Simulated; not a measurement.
# Nudged elastic band, with input and output: AlSiH7O

System: AlSiH7O.
Method: RHF/cc-pVDZ.

It belongs to a series of runs on one base structure; here: band between the two ends.

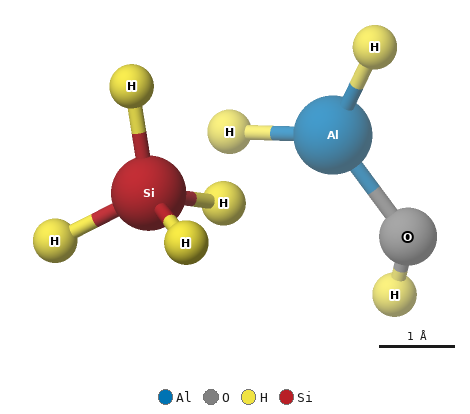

**Figure 1.** The starting structure (ball-and-stick view, seen at a tilt). Sticks mark near contacts.

### Key numbers

```csv
quantity,value
outcome,converged
"highest image above the start",2.121 eV
"highest image above the end",1.652 eV
hardware,"1 thread of Arm Neoverse V2, 24 GiB of memory available, shared host"
wall time,3.9 min
peak memory,0.15 GiB
```

### Remarks

Whether the highest image is a saddle point, and of what order, was not checked.

### Input
```yaml
crystal:
  periodic: [false, false, false]
  atoms:
    - { symbol: Al, position_ang: [-0.084625, -0.763868, 0.205881] }
    - { symbol: O, position_ang: [-0.221689, -1.565816, 1.71744] }
    - { symbol: H, position_ang: [-1.015741, -1.760343, 2.186932] }
    - { symbol: H, position_ang: [1.374321, -0.587061, -0.362365] }
    - { symbol: H, position_ang: [-1.390371, -0.305647, -0.563464] }
    - { symbol: Si, position_ang: [0.206674, 3.46497, 1.11829] }
    - { symbol: H, position_ang: [0.975171, 3.988569, 2.275262] }
    - { symbol: H, position_ang: [0.91652, 3.77319, -0.148422] }
    - { symbol: H, position_ang: [-1.15113, 4.065245, 1.097947] }
    - { symbol: H, position_ang: [0.07607, 1.986563, 1.2516] }
basis:
  gaussian: { orbitals: cc-pVDZ }
hamiltonian:
  xc: hf
neb:
  order_check: false
  images: 5
  f_tol: 0.03
  max_iterations: 60
  spring: 0.5
  final_atoms:
    - { symbol: Al, position_ang: [0.08449818, 0.49626534, 0.01036936] }
    - { symbol: O, position_ang: [-0.23576057, -0.41575556, 1.85537721] }
    - { symbol: H, position_ang: [-1.11988406, -0.63722301, 2.12089613] }
    - { symbol: H, position_ang: [1.49334218, -0.15666312, -0.35657566] }
    - { symbol: H, position_ang: [-1.2476101, -0.08520266, -0.65577658] }
    - { symbol: Si, position_ang: [0.10045993, 2.91339063, 0.66685305] }
    - { symbol: H, position_ang: [0.95533118, 3.14756112, 1.88042141] }
    - { symbol: H, position_ang: [0.63910475, 3.80970536, -0.40226533] }
    - { symbol: H, position_ang: [-1.25519696, 3.44109512, 1.02610447] }
    - { symbol: H, position_ang: [0.27091546, -0.21737123, 2.63369694] }
  initial_path:
    images:
      - { positions_ang: [[-0.084625, -0.763868, 0.205881], [-0.221689, -1.565816, 1.71744], [-1.015741, -1.760343, 2.186932], [1.374321, -0.587061, -0.362365], [-1.390371, -0.305647, -0.563464], [0.206674, 3.46497, 1.11829], [0.975171, 3.988569, 2.275262], [0.91652, 3.77319, -0.148422], [-1.15113, 4.065245, 1.097947], [0.07607, 1.986563, 1.2516]] }
      - { positions_ang: [[-0.05203774, -0.50429138, 0.13062259], [-0.14754006, -1.05062302, 1.84822019], [-0.98010315, -1.27789668, 2.27022798], [1.37242008, -0.37923603, -0.50550309], [-1.37134014, -0.19742598, -0.64489968], [0.17428262, 3.13838543, 1.02806188], [0.87602008, 3.49492093, 2.24763551], [0.92567364, 3.60988775, -0.11422472], [-1.18049975, 3.72454572, 1.02548666], [0.0683244, 1.73753525, 1.49347369]] }
      - { positions_ang: [[-0.01945048, -0.24471476, 0.05536417], [-0.07339111, -0.53543004, 1.97900038], [-0.9444653, -0.79545036, 2.35352395], [1.37051917, -0.17141106, -0.64864118], [-1.35230927, -0.08920496, -0.72633537], [0.14189124, 2.81180086, 0.93783376], [0.77686917, 3.00127286, 2.22000902], [0.93482728, 3.4465855, -0.08002743], [-1.2098695, 3.38384644, 0.95302632], [0.06057881, 1.4885075, 1.73534737]] }
      - { positions_ang: [[0.01313678, 0.01486186, -0.01989424], [0.00075783, -0.02023706, 2.10978057], [-0.90882745, -0.31300404, 2.43681993], [1.36861825, 0.03641391, -0.79177927], [-1.33327841, 0.01901607, -0.80777105], [0.10949986, 2.4852163, 0.84760564], [0.67771825, 2.50762479, 2.19238253], [0.94398092, 3.28328326, -0.04583015], [-1.23923924, 3.04314716, 0.88056598], [0.05283321, 1.23947975, 1.97722106]] }
      - { positions_ang: [[0.03692391, 0.17532969, -0.00980637], [-0.07808164, -0.15207656, 2.02497945], [-0.97917965, -0.42107703, 2.331512], [1.41019289, -0.0279451, -0.6467114], [-1.30472231, -0.01572351, -0.75710623], [0.10648655, 2.62794107, 0.78735478], [0.77025589, 2.7209369, 2.08839549], [0.84235553, 3.45875729, -0.16464187], [-1.24455848, 3.17579648, 0.92907881], [0.1255273, 0.75386276, 2.19604635]] }
      - { positions_ang: [[0.06071104, 0.33579752, 0.00028149], [-0.1569211, -0.28391606, 1.94017833], [-1.04953185, -0.52915002, 2.22620406], [1.45176754, -0.09230411, -0.50164353], [-1.2761662, -0.05046309, -0.70644141], [0.10347324, 2.77066585, 0.72710392], [0.86279353, 2.93424901, 1.98440845], [0.74073014, 3.63423133, -0.2834536], [-1.24987772, 3.3084458, 0.97759164], [0.19822138, 0.26824576, 2.41487165]] }
      - { positions_ang: [[0.08449818, 0.49626534, 0.01036936], [-0.23576057, -0.41575556, 1.85537721], [-1.11988406, -0.63722301, 2.12089613], [1.49334218, -0.15666312, -0.35657566], [-1.2476101, -0.08520266, -0.65577658], [0.10045993, 2.91339063, 0.66685305], [0.95533118, 3.14756112, 1.88042141], [0.63910475, 3.80970536, -0.40226533], [-1.25519696, 3.44109512, 1.02610447], [0.27091546, -0.21737123, 2.63369694]] }
```

Run as:
```bash
dft run input.yaml --threads 1 --pin off --max-ram 2048MiB --backend cpu --events-out ev --progress --plain --runs-dir out
```

### Log
```
Engine: dft, aarch64-unknown-linux-gnu
Functional definition: HF
  exchange = exact_x
  correlation = 0
921 factors; integrals over basis functions are off by at most 4.1e-4 eV
mean field evaluation 1: about -16590.4844 eV, gradient 3.7e1 eV
mean field evaluation 2: about -16590.5375 eV, gradient 3.7e1 eV
mean field evaluation 4: about -16593.6778 eV, gradient 2.5e0 eV
mean field evaluation 8: about -16593.7199 eV, gradient 7.0e-2 eV
mean field -16593.71990301 eV, -609.8079588082 hartree, gradient 2.6e-5 eV, S^2 0.000000; 0 other end points of the search recorded, 0 dependent functions left out
the calculation of the forces begins
reference -16593.71990301 eV, -609.8079588082 hartree; 21, 21 occupied and 64, 64 virtual orbitals, 921 factors
922 factors; integrals over basis functions are off by at most 1.2e-3 eV
mean field evaluation 16: about -16593.2153 eV, gradient 2.9e0 eV
mean field -16593.25071135 eV, -609.7907163329 hartree, gradient 1.6e-5 eV, S^2 0.000000; 0 other end points of the search recorded, 0 dependent functions left out
[... from here on the field's lines of each further geometry are left out, up to the last ...]
NEB iter   1: max|band force component| = 9.914e0 eV/Å  barrier→ = 3.9158 eV  barrier← = 3.4466 eV  Δτ_max = 0.2000 Å  (216 SCF iters)
NEB iter   2: max|band force component| = 2.417e0 eV/Å  barrier→ = 2.6998 eV  barrier← = 2.2306 eV  Δτ_max = 0.2000 Å  (146 SCF iters)
NEB iter   3: max|band force component| = 1.892e0 eV/Å  barrier→ = 2.1082 eV  barrier← = 1.6390 eV  Δτ_max = 0.1981 Å  (147 SCF iters)
NEB iter   4: max|band force component| = 8.426e-1 eV/Å  barrier→ = 1.8293 eV  barrier← = 1.3602 eV  Δτ_max = 0.1962 Å  (147 SCF iters)
NEB iter   5: max|band force component| = 1.279e0 eV/Å  barrier→ = 1.9387 eV  barrier← = 1.4695 eV  Δτ_max = 0.0996 Å  (147 SCF iters)
NEB iter   6: max|band force component| = 1.022e0 eV/Å  barrier→ = 2.0211 eV  barrier← = 1.5519 eV  CI = image 3  Δτ_max = 0.1996 Å  (151 SCF iters)
NEB iter   7: max|band force component| = 1.233e0 eV/Å  barrier→ = 2.2605 eV  barrier← = 1.7913 eV  CI = image 3  Δτ_max = 0.2000 Å  (149 SCF iters)
NEB iter   8: max|band force component| = 1.906e0 eV/Å  barrier→ = 2.2266 eV  barrier← = 1.7574 eV  CI = image 3  Δτ_max = 0.0975 Å  (155 SCF iters)
NEB iter   9: max|band force component| = 1.158e0 eV/Å  barrier→ = 2.1860 eV  barrier← = 1.7168 eV  CI = image 3  Δτ_max = 0.1380 Å  (149 SCF iters)
NEB iter  10: max|band force component| = 2.260e-1 eV/Å  barrier→ = 2.1648 eV  barrier← = 1.6956 eV  CI = image 3  Δτ_max = 0.0673 Å  (146 SCF iters)
NEB iter  11: max|band force component| = 1.292e-1 eV/Å  barrier→ = 2.1570 eV  barrier← = 1.6879 eV  CI = image 3  Δτ_max = 0.0769 Å  (151 SCF iters)
NEB iter  12: max|band force component| = 9.441e-2 eV/Å  barrier→ = 2.1545 eV  barrier← = 1.6853 eV  CI = image 3  Δτ_max = 0.0371 Å  (150 SCF iters)
NEB iter  13: max|band force component| = 6.879e-2 eV/Å  barrier→ = 2.1514 eV  barrier← = 1.6822 eV  CI = image 3  Δτ_max = 0.0650 Å  (151 SCF iters)
NEB iter  14: max|band force component| = 6.435e-2 eV/Å  barrier→ = 2.1473 eV  barrier← = 1.6781 eV  CI = image 3  Δτ_max = 0.0325 Å  (151 SCF iters)
NEB iter  15: max|band force component| = 7.335e-2 eV/Å  barrier→ = 2.1451 eV  barrier← = 1.6759 eV  CI = image 3  Δτ_max = 0.0163 Å  (151 SCF iters)
NEB iter  16: max|band force component| = 5.904e-2 eV/Å  barrier→ = 2.1441 eV  barrier← = 1.6749 eV  CI = image 3  Δτ_max = 0.0163 Å  (151 SCF iters)
NEB iter  17: max|band force component| = 4.161e-2 eV/Å  barrier→ = 2.1430 eV  barrier← = 1.6738 eV  CI = image 3  Δτ_max = 0.0163 Å  (152 SCF iters)
NEB iter  18: max|band force component| = 3.599e-2 eV/Å  barrier→ = 2.1419 eV  barrier← = 1.6727 eV  CI = image 3  Δτ_max = 0.0163 Å  (154 SCF iters)
NEB iter  19: max|band force component| = 3.052e-2 eV/Å  barrier→ = 2.1408 eV  barrier← = 1.6716 eV  CI = image 3  Δτ_max = 0.0163 Å  (152 SCF iters)
NEB iter  20: max|band force component| = 4.779e-2 eV/Å  barrier→ = 2.1397 eV  barrier← = 1.6705 eV  CI = image 3  Δτ_max = 0.0081 Å  (152 SCF iters)
NEB iter  21: max|band force component| = 3.734e-2 eV/Å  barrier→ = 2.1391 eV  barrier← = 1.6699 eV  CI = image 3  Δτ_max = 0.0081 Å  (131 SCF iters)
NEB iter  22: max|band force component| = 3.712e-2 eV/Å  barrier→ = 2.1386 eV  barrier← = 1.6694 eV  CI = image 3  Δτ_max = 0.0081 Å  (133 SCF iters)
NEB iter  23: max|band force component| = 2.693e-2 eV/Å  barrier→ = 2.1380 eV  barrier← = 1.6688 eV  CI = image 3  Δτ_max = 0.0081 Å  (132 SCF iters)
NEB iter  24: max|band force component| = 3.088e-2 eV/Å  barrier→ = 2.1375 eV  barrier← = 1.6683 eV  CI = image 3  Δτ_max = 0.0163 Å  (23 SCF iters)
NEB iter  25: max|band force component| = 3.597e-2 eV/Å  barrier→ = 2.1364 eV  barrier← = 1.6673 eV  CI = image 3  Δτ_max = 0.0163 Å  (154 SCF iters)
NEB iter  26: max|band force component| = 3.489e-2 eV/Å  barrier→ = 2.1354 eV  barrier← = 1.6662 eV  CI = image 3  Δτ_max = 0.0163 Å  (152 SCF iters)
NEB iter  27: max|band force component| = 3.611e-2 eV/Å  barrier→ = 2.1344 eV  barrier← = 1.6652 eV  CI = image 3  Δτ_max = 0.0163 Å  (154 SCF iters)
NEB iter  28: max|band force component| = 3.383e-2 eV/Å  barrier→ = 2.1334 eV  barrier← = 1.6642 eV  CI = image 3  Δτ_max = 0.0325 Å  (153 SCF iters)
NEB iter  29: max|band force component| = 3.392e-2 eV/Å  barrier→ = 2.1314 eV  barrier← = 1.6622 eV  CI = image 3  Δτ_max = 0.0326 Å  (151 SCF iters)
NEB iter  30: max|band force component| = 1.449e-1 eV/Å  barrier→ = 2.1296 eV  barrier← = 1.6604 eV  CI = image 3  Δτ_max = 0.0163 Å  (152 SCF iters)
NEB iter  31: max|band force component| = 3.754e-2 eV/Å  barrier→ = 2.1287 eV  barrier← = 1.6595 eV  CI = image 3  Δτ_max = 0.0325 Å  (154 SCF iters)
NEB iter  32: max|band force component| = 4.070e-2 eV/Å  barrier→ = 2.1271 eV  barrier← = 1.6579 eV  CI = image 3  Δτ_max = 0.0325 Å  (152 SCF iters)
NEB iter  33: max|band force component| = 4.478e-2 eV/Å  barrier→ = 2.1256 eV  barrier← = 1.6564 eV  CI = image 3  Δτ_max = 0.0325 Å  (152 SCF iters)
NEB iter  34: max|band force component| = 4.657e-2 eV/Å  barrier→ = 2.1243 eV  barrier← = 1.6551 eV  CI = image 3  Δτ_max = 0.0325 Å  (152 SCF iters)
NEB iter  35: max|band force component| = 4.726e-2 eV/Å  barrier→ = 2.1232 eV  barrier← = 1.6540 eV  CI = image 3  Δτ_max = 0.0325 Å  (152 SCF iters)
NEB iter  36: max|band force component| = 4.734e-2 eV/Å  barrier→ = 2.1224 eV  barrier← = 1.6532 eV  CI = image 3  Δτ_max = 0.0325 Å  (152 SCF iters)
NEB iter  37: max|band force component| = 3.387e-2 eV/Å  barrier→ = 2.1217 eV  barrier← = 1.6525 eV  CI = image 3  Δτ_max = 0.0325 Å  (151 SCF iters)
NEB iter  38: max|band force component| = 6.105e-2 eV/Å  barrier→ = 2.1212 eV  barrier← = 1.6520 eV  CI = image 3  Δτ_max = 0.0163 Å  (152 SCF iters)
NEB iter  39: max|band force component| = 3.493e-2 eV/Å  barrier→ = 2.1210 eV  barrier← = 1.6518 eV  CI = image 3  Δτ_max = 0.0325 Å  (152 SCF iters)
the calculation of the forces begins
reference -16593.22906744 eV, -609.7899209338 hartree; 21, 21 occupied and 64, 64 virtual orbitals, 922 factors
922 factors; integrals over basis functions are off by at most 1.6e-3 eV
mean field evaluation 1472: about -16590.8006 eV, gradient 2.1e1 eV
mean field -16591.59895344 eV, -609.7300153491 hartree, gradient 1.6e-5 eV, S^2 0.000000; 1 other end points of the search recorded, 0 dependent functions left out
the calculation of the forces begins
reference -16591.59895344 eV, -609.7300153491 hartree; 21, 21 occupied and 64, 64 virtual orbitals, 922 factors
NEB iter  40: max|band force component| = 2.130e-2 eV/Å  barrier→ = 2.1209 eV  barrier← = 1.6518 eV  CI = image 3  Δτ_max = 0.0000 Å  (339 SCF iters)
```

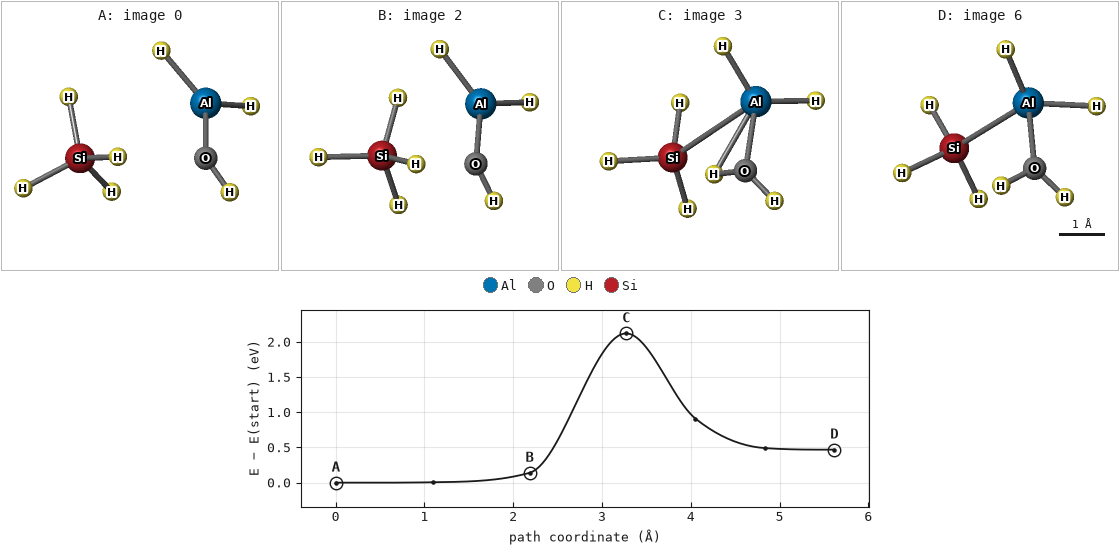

**Figure 2.** Images of the last band (counted from 0; ball-and-stick, seen at a tilt) above the energy along the path; the line is a cubic interpolation that uses the forces. The highest image is number 3, 2.121 eV above the start and 1.652 eV above the end (the climbing image); the end lies 0.469 eV above the start. The path is 5.61 Å long. The band converged in 40 iterations.

```
Total energy: -16591.59895344 eV, -609.7300153491 hartree
Atom 0 at     0.148180     0.089474     0.081802 Å, force    -0.003210    -0.001261     0.002988 eV/Å
Atom 1 at    -0.227057    -0.303104     1.864808 Å, force     0.007108    -0.000313     0.000233 eV/Å
Atom 2 at    -1.061025    -0.638129     2.172376 Å, force    -0.003061     0.003618    -0.003252 eV/Å
Atom 3 at     1.648498    -0.156814    -0.326908 Å, force     0.000803     0.000141     0.000245 eV/Å
Atom 4 at    -1.107046    -0.048821    -0.867179 Å, force     0.000990    -0.000881    -0.000025 eV/Å
Atom 5 at     0.081790     2.700899     1.087883 Å, force     0.000392     0.000671    -0.002562 eV/Å
Atom 6 at     1.189066     3.261411     1.912851 Å, force     0.001420     0.000326     0.000233 eV/Å
Atom 7 at     0.375401     3.055272    -0.339668 Å, force    -0.001315    -0.000265     0.001808 eV/Å
Atom 8 at    -1.185066     3.401521     1.449800 Å, force    -0.000022    -0.000075     0.001581 eV/Å
Atom 9 at    -0.177541     0.934093     1.743336 Å, force    -0.003106    -0.001961    -0.001249 eV/Å
Dipole moment:    -0.326901    -0.331843     0.202339 e Å
this run last wrote the band of iteration 40 to [file]; this run last wrote the band within `neb.f_tol` of iteration 23 to [file]
```

### The last band as extended XYZ (Å, eV, eV/Å)
```
10
Properties=species:S:1:pos:R:3:forces:R:3 image=0 energy=-16593.71990
Al   -0.0846   -0.7639    0.2059   -0.0118  -0.0223  -0.0062
O    -0.2217   -1.5658    1.7174    0.0188   0.0046   0.0017
H    -1.0157   -1.7603    2.1869   -0.0107   0.0034  -0.0053
H     1.3743   -0.5871   -0.3624    0.0011   0.0073   0.0064
H    -1.3904   -0.3056   -0.5635    0.0027   0.0072   0.0040
Si    0.2067    3.4650    1.1183   -0.0070   0.0109  -0.0101
H     0.9752    3.9886    2.2753    0.0013  -0.0109  -0.0029
H     0.9165    3.7732   -0.1484   -0.0003   0.0006   0.0032
H    -1.1511    4.0652    1.0979    0.0020  -0.0027   0.0003
H     0.0761    1.9866    1.2516    0.0038   0.0019   0.0089
10
Properties=species:S:1:pos:R:3:forces:R:3 image=1 energy=-16593.71470
Al    0.0305   -0.5219    0.2359   -0.0030  -0.0023  -0.0056
O    -0.2914   -1.3427    1.7094    0.0075  -0.0217   0.0154
H    -1.1373   -1.5075    2.0916   -0.0059  -0.0083  -0.0111
H     1.5468   -0.3730   -0.1683   -0.0017  -0.0038   0.0029
H    -1.1684   -0.0437   -0.6818   -0.0027  -0.0013   0.0019
Si    0.1429    3.2326    1.1140    0.0015   0.0087  -0.0034
H     1.1758    3.8393    1.9884   -0.0025   0.0070  -0.0023
H     0.5290    3.3627   -0.3126   -0.0012   0.0076   0.0043
H    -1.1775    3.8664    1.3510    0.0055   0.0059  -0.0006
H     0.0350    1.7834    1.4515    0.0025   0.0084  -0.0015
10
Properties=species:S:1:pos:R:3:forces:R:3 image=2 energy=-16593.58062
Al    0.1025   -0.2869    0.1861   -0.0254  -0.1295   0.0346
O    -0.2390   -0.9179    1.7543    0.0081  -0.2290  -0.0274
H    -1.0888   -0.9165    2.1630   -0.0104  -0.0951  -0.0043
H     1.6220   -0.1798   -0.2301   -0.0157  -0.0123   0.0278
H    -1.0811    0.0063   -0.8272    0.0007   0.0186   0.0191
Si    0.0793    2.9436    1.1372    0.0009   0.0850   0.0151
H     1.1918    3.4630    1.9631    0.0075   0.0721   0.0122
H     0.3910    3.0697   -0.3074   -0.0012   0.0064   0.0085
H    -1.2038    3.6113    1.4550   -0.0007   0.0772   0.0062
H    -0.0889    1.5029    1.4851    0.0361   0.2066  -0.0918
10
Properties=species:S:1:pos:R:3:forces:R:3 image=3 energy=-16591.59895
Al    0.1482    0.0895    0.0818   -0.0032  -0.0013   0.0030
O    -0.2271   -0.3031    1.8648    0.0071  -0.0003   0.0002
H    -1.0610   -0.6381    2.1724   -0.0031   0.0036  -0.0033
H     1.6485   -0.1568   -0.3269    0.0008   0.0001   0.0002
H    -1.1070   -0.0488   -0.8672    0.0010  -0.0009   0.0000
Si    0.0818    2.7009    1.0879    0.0004   0.0007  -0.0026
H     1.1891    3.2614    1.9129    0.0014   0.0003   0.0002
H     0.3754    3.0553   -0.3397   -0.0013  -0.0003   0.0018
H    -1.1851    3.4015    1.4498    0.0000  -0.0001   0.0016
H    -0.1775    0.9341    1.7433   -0.0031  -0.0020  -0.0012
10
Properties=species:S:1:pos:R:3:forces:R:3 image=4 energy=-16592.80981
Al    0.1683    0.3358    0.0165    0.0466   0.3378  -0.0959
O    -0.2369   -0.2985    1.9125   -0.0213   0.0211   0.0661
H    -1.0643   -0.6974    2.1561   -0.0234  -0.0763  -0.0331
H     1.6119   -0.2152   -0.3452   -0.0254  -0.0853   0.0081
H    -1.1214   -0.0933   -0.8172    0.0114  -0.0672   0.0551
Si    0.1385    2.7454    0.8575    0.0651   0.0510  -0.3183
H     1.1933    3.1822    1.8335   -0.0103  -0.0969  -0.0884
H     0.4021    3.4138   -0.4382    0.0506   0.4849  -0.1295
H    -1.1433    3.3074    1.4116    0.0437  -0.1300  -0.0829
H    -0.2630    0.6155    2.1918   -0.1370  -0.4390   0.6187
10
Properties=species:S:1:pos:R:3:forces:R:3 image=5 energy=-16593.22907
Al    0.1310    0.4447   -0.0101   -0.0047   0.0127   0.0005
O    -0.2468   -0.3197    1.8960   -0.0045   0.0032  -0.0076
H    -1.0696   -0.7724    2.0399   -0.0075  -0.0133  -0.0188
H     1.5261   -0.2377   -0.3673   -0.0064  -0.0041   0.0092
H    -1.1969   -0.1246   -0.6964   -0.0029  -0.0087   0.0163
Si    0.1586    2.8498    0.6809   -0.0046   0.0141  -0.0249
H     1.1619    3.0979    1.7714    0.0124   0.0054  -0.0240
H     0.4811    3.7928   -0.4298    0.0144   0.0564   0.0061
H    -1.1496    3.2967    1.2652   -0.0071  -0.0042  -0.0290
H    -0.1106    0.2682    2.6293    0.0109  -0.0614   0.0722
10
Properties=species:S:1:pos:R:3:forces:R:3 image=6 energy=-16593.25071
Al    0.0845    0.4963    0.0104   -0.0087   0.0010  -0.0041
O    -0.2358   -0.4158    1.8554    0.0295   0.0063  -0.0032
H    -1.1199   -0.6372    2.1209   -0.0099   0.0019   0.0092
H     1.4933   -0.1567   -0.3566   -0.0008  -0.0004   0.0065
H    -1.2476   -0.0852   -0.6558    0.0018  -0.0034   0.0014
Si    0.1005    2.9134    0.6669    0.0126  -0.0252  -0.0011
H     0.9553    3.1476    1.8804   -0.0055   0.0084  -0.0097
H     0.6391    3.8097   -0.4023   -0.0048   0.0112   0.0103
H    -1.2552    3.4411    1.0261    0.0032   0.0048   0.0015
H     0.2709   -0.2174    2.6337   -0.0174  -0.0047  -0.0107
```
